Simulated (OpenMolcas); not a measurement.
# A workflow on [PH2]− (phosphanide)

Aim: a series of 9 runs (HF/6-31G, CASSCF(8,6)/6-31G, CASPT2(8,6)/6-31G, CASPT2[IPEA 0](8,6)/6-31G, SC-NEVPT2(8,6)/6-31G, PC-NEVPT2(8,6)/6-31G, MC-PDFT[tPBE](8,6)/6-31G, MRCI(8,6)/6-31G, and more) of [PH2]− (phosphanide). 

The calculation is run with OpenMolcas 26.06.

1 further run of the same task is left out (set aside as unsound or not needed).

## (1) The molecule

[PH2]−: 3 atoms, total charge -1, spin state singlet. SMILES: `[PH2-]`. The P1–H3 distance was set to 2.018 Å, away from the relaxed value. At this shape a bond of the SMILES string is far longer than usual.

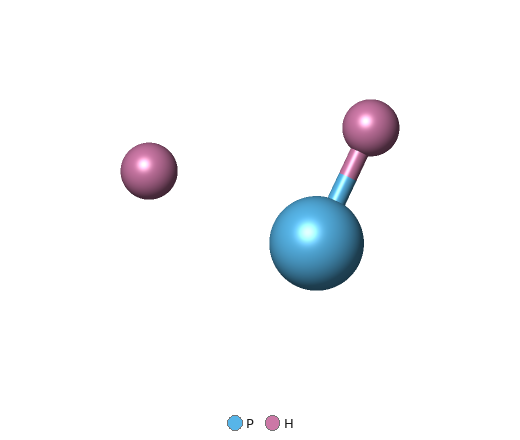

The structure, seen from a chosen angle (phosphorus blue, hydrogen pink).

## (2) The energy at HF/6-31G (run 1)

File coord.xyz:

```xyz
3

P      1.050656    -0.092036     0.572680
H      0.657326     1.191764     0.492760
H     -0.604500    -0.696650    -0.410180
```

File step1.input:

```
* H2P Hartree-Fock

&gateway
 baslib
 $CurrDir
 coord
 coord.xyz
 basis
 6-31G
 group
 NoSym

&seward

&scf
 charge
 -1
 prorbitals
 1 1
```

The basis set 6-31G is read from a file made from the Basis Set Exchange's data (not shown).

Run with:

```
export MOLCAS_MEM=1860
pymolcas step1.input > step1.log
```

What it wrote, shortened:

```text
--- Start Module: gateway ---
[...]
--- Stop Module: gateway /rc=_RC_ALL_IS_WELL_ ---
--- Start Module: seward ---
[...]
      Basis functions           17
--- Stop Module: seward /rc=_RC_ALL_IS_WELL_ ---
--- Start Module: scf ---
[...]
       Convergence after  12 Iterations
[...]
::    Total SCF energy                               -341.7592566414
[...]
      Total spin, S                                     0.0000000000
[...]
      Total electronic charge=   18.000000
      Total            charge=   -1.000000
[...]
      Dipole Moment (debye):
      Origin of the operator (angstrom)=    0.9881   -0.0713    0.5402
                   X=  1.2508E+00               Y=  1.4039E+00               Z=  8.4467E-01           Total=  2.0613E+00
      Center of Charge (angstrom)
[...]
--- Stop Module: scf /rc=_RC_ALL_IS_WELL_ ---
[...]
```

Run time: 1.3 s. Hardware: 1 thread of Arm Neoverse V2, shared host; peak memory 0.37 GiB.

## (3) A single-point energy at CASSCF(8,6)/6-31G (run 2)

coord.xyz is that of step 2.

File step2.input:

```
>>> EXPORT MOLCAS_PRINT=2

&gateway
 baslib = $CurrDir
 coord = coord.xyz
 basis = 6-31G
 group = NoSym

&seward

&rasscf
 fileorb = $CurrDir/step1.ScfOrb
 spin = 1
 nactel = 8 0 0
 inactive = 5
 ras2 = 6
 orblisting = Nothing
 orbappear = Compact
```

The basis set 6-31G is read from a file made from the Basis Set Exchange's data (not shown).

Run with:

```
export MOLCAS_MEM=1860
pymolcas step2.input > step2.log
```

What it wrote, shortened:

```text
--- Start Module: gateway ---
[...]
--- Stop Module: gateway /rc=_RC_ALL_IS_WELL_ ---
--- Start Module: seward ---
[...]
      Basis functions           17
--- Stop Module: seward /rc=_RC_ALL_IS_WELL_ ---
--- Start Module: rasscf ---
[...]
      Number of active orbitals                  6
[...]
      Spin quantum number                      0.0
[...]
      Active orbitals                            6
[...]
      Number of CSFs                           105
[...]
      Number of root(s) required                 1
[...]
      Convergence after 11 iterations
[...]
      printout of CI-coefficients larger than  0.05 for root  1
      energy=    -341.807418
      conf/sym  111111     Coeff  Weight
             1  222200  -0.96795 0.93693
            31  220220   0.22059 0.04866
            52  202202   0.10192 0.01039
      Natural orbitals and occupation numbers for root  1
      sym 1:   1.996285   1.977143   1.900470   1.998715   0.102844   0.024543
      ************************************************************************************************************************
      *                                                    Final results                                                     *
[...]
::    RASSCF root number  1 Total energy:   -341.80741792
[...]
      Total electronic charge=   18.000000
      Total            charge=   -1.000000
[...]
      Dipole Moment (debye):
      Origin of the operator (angstrom)=    0.9881   -0.0713    0.5402
                   X=  6.3437E-01               Y=  1.2353E+00               Z=  4.8472E-01           Total=  1.4709E+00
      Center of Charge (angstrom)
[...]
--- Stop Module: rasscf /rc=_RC_ALL_IS_WELL_ ---
[...]
```

It took 1.4 s on 1 thread of Arm Neoverse V2, shared host; peak memory 0.37 GiB.

Runs 3 to 6 aren't shown in full; the table further down has their settings and results.

## (4) The energy at MC-PDFT[tPBE](8,6)/6-31G (run 7)

coord.xyz is that of step 3.

File step7.input:

```
&GATEWAY
  BASLIB
  $CurrDir
  COORD
  coord.xyz
  BASIS
  6-31G
  GROUP
  NoSym

&SEWARD

&RASSCF
  FILEORB
  $CurrDir/step2.RasOrb
  SPIN
  1
  NACTEL
  8 0 0
  INACTIVE
  5
  RAS2
  6
  ORBLISTING
  Nothing
  ORBAPPEAR
  Compact

&MCPDFT
  KSDFT
  T:PBE
```

The basis set 6-31G is read from a file made from the Basis Set Exchange's data (not shown).

Run with:

```
export MOLCAS_MEM=1860
pymolcas step7.input > step7.log
```

What it wrote, shortened:

```text
--- Start Module: gateway ---
[...]
--- Stop Module: gateway /rc=_RC_ALL_IS_WELL_ ---
[...]
      Basis functions           17
[...]
--- Start Module: rasscf ---
[...]
      Number of active orbitals                  6
[...]
      Spin quantum number                      0.0
[...]
      Active orbitals                            6
[...]
      Number of CSFs                           105
[...]
      Number of root(s) required                 1
[...]
      Convergence after  4 iterations
[...]
      printout of CI-coefficients larger than  0.05 for root  1
      energy=    -341.807418
      conf/sym  111111     Coeff  Weight
             1  222200  -0.96795 0.93693
            31  220220   0.22059 0.04866
            52  202202   0.10192 0.01039
      Natural orbitals and occupation numbers for root  1
      sym 1:   1.996285   1.977143   1.900471   1.998715   0.102844   0.024543
      ************************************************************************************************************************
      *                                                    Final results                                                     *
[...]
::    RASSCF root number  1 Total energy:   -341.80741792
[...]
      Total electronic charge=   18.000000
      Total            charge=   -1.000000
[...]
      Dipole Moment (debye):
      Origin of the operator (angstrom)=    0.9881   -0.0713    0.5402
                   X=  6.3439E-01               Y=  1.2353E+00               Z=  4.8473E-01           Total=  1.4709E+00
      Center of Charge (angstrom)
[...]
--- Stop Module: rasscf /rc=_RC_ALL_IS_WELL_ ---
--- Start Module: mcpdft ---
[...]
 ###    WARNING: Deprecation warning: KSDF should be replaced                ###
 ###    with FUNC keyword                                                    ###
 ###############################################################################
[...]
::    MCPDFT root number  1 Total energy:   -342.26995450
--- Stop Module: mcpdft /rc=_RC_ALL_IS_WELL_ ---
[...]
```

Run time: 1.6 s. Hardware: 1 thread of Arm Neoverse V2, shared host; peak memory 0.37 GiB.

Run 8 isn't shown in full; the table further down has it.

## (5) A single-point energy at MRACPF(8,6)/6-31G (run 9)

coord.xyz is that of step 4.

File step9.input:

```
&GATEWAY
 BasLib=$CurrDir
 Coord=coord.xyz
 Basis=6-31G
 Group=NoSym

&SEWARD

&RASSCF
 FileOrb=$CurrDir/step2.RasOrb
 Spin=1
 Nactel=8 0 0
 Inactive=5
 Ras2=6
 OrbListing=Nothing
 OrbAppear=Compact

&MOTRA
 LumOrb
 Frozen=5

&GUGA
 Electrons=8
 Spin=1
 Inactive=0
 Active=6
 CIAll=1

&MRCI
 ACPF
```

The basis set 6-31G is read from a file made from the Basis Set Exchange's data (not shown).

Run with:

```
export MOLCAS_MEM=1860
pymolcas step9.input > step9.log
```

What it wrote, shortened:

```text
--- Start Module: gateway ---
[...]
--- Stop Module: gateway /rc=_RC_ALL_IS_WELL_ ---
[...]
      Basis functions           17
[...]
      Number of active orbitals                  6
[...]
      Spin quantum number                      0.0
[...]
      Active orbitals                            6
[...]
      Number of CSFs                           105
[...]
      Number of root(s) required                 1
[...]
      Convergence after  4 iterations
[...]
      printout of CI-coefficients larger than  0.05 for root  1
      energy=    -341.807418
      conf/sym  111111     Coeff  Weight
             1  222200  -0.96795 0.93693
            31  220220   0.22059 0.04866
            52  202202   0.10192 0.01039
      Natural orbitals and occupation numbers for root  1
      sym 1:   1.996285   1.977143   1.900471   1.998715   0.102844   0.024543
      ************************************************************************************************************************
      *                                                    Final results                                                     *
[...]
::    RASSCF root number  1 Total energy:   -341.80741792
[...]
      Dipole Moment (debye):
      Origin of the operator (angstrom)=    0.9881   -0.0713    0.5402
                   X=  6.3439E-01               Y=  1.2353E+00               Z=  4.8473E-01           Total=  1.4709E+00
      Center of Charge (angstrom)
[...]
      *** WARNING: Default frozen orbitals is overwritten by user input.
      *** Default values:   5
[...]
--- Start Module: guga ---
[...]
--- Stop Module: guga /rc=_RC_ALL_IS_WELL_ ---
--- Start Module: mrci ---
[...]
       USE THE DEFAULT ACPF G-VALUE GFAC=  0.25000000000000000
[...]
    MR ACPF CALCULATION.
[...]
            REFERENCE CI ENERGY:  -341.80741792
[...]
        ACPF CORRELATION ENERGY:    -0.03673047
                    ACPF ENERGY:  -341.84414839
[...]
      Total electronic charge=   18.000000
      Total            charge=   -1.000000
[...]
  ACPF State   1     Total energy:   -341.84414839
[...]
--- Stop Module: mrci /rc=_RC_ALL_IS_WELL_ ---
[...]
```

It took 1.6 s on 1 thread of Arm Neoverse V2, shared host; peak memory 0.37 GiB.

## (6) The series

```
run                      level   active rule  inactive  energy (Eh)  wall time
  1                   HF/6-31G             –         –  -341.759257      1.3 s
  2          CASSCF(8,6)/6-31G  full valence         5  -341.807418      1.4 s
  3          CASPT2(8,6)/6-31G  full valence         5  -341.836690      1.4 s
  4  CASPT2[IPEA 0](8,6)/6-31G  full valence         5  -341.837076      1.4 s
  5       SC-NEVPT2(8,6)/6-31G  full valence         5  -341.833329      1.4 s
  6       PC-NEVPT2(8,6)/6-31G  full valence         5  -341.833962      1.4 s
  7   MC-PDFT[tPBE](8,6)/6-31G  full valence         5  -342.269954      1.6 s
  8            MRCI(8,6)/6-31G  full valence         5  -341.843453      1.6 s
  9          MRACPF(8,6)/6-31G  full valence         5  -341.844148      1.6 s
```

## (7) Outcome

| quantity | value |
| --- | --- |
| run 9, MRACPF(8,6)/6-31G: total energy | -341.84415 Eh |

In words: Below the HF energy at the same shape and in the same basis (6-31G): CASSCF(8,6) -48.2 mEh; CASPT2(8,6) -77.4 mEh; CASPT2[IPEA 0](8,6) -77.8 mEh; SC-NEVPT2(8,6) -74.1 mEh; PC-NEVPT2(8,6) -74.7 mEh; MRCI(8,6) -84.2 mEh. Active-space methods hold only the correlation inside their space unless a perturbation or CI step follows. All runs together took 13 s, the longest 1.6 s.
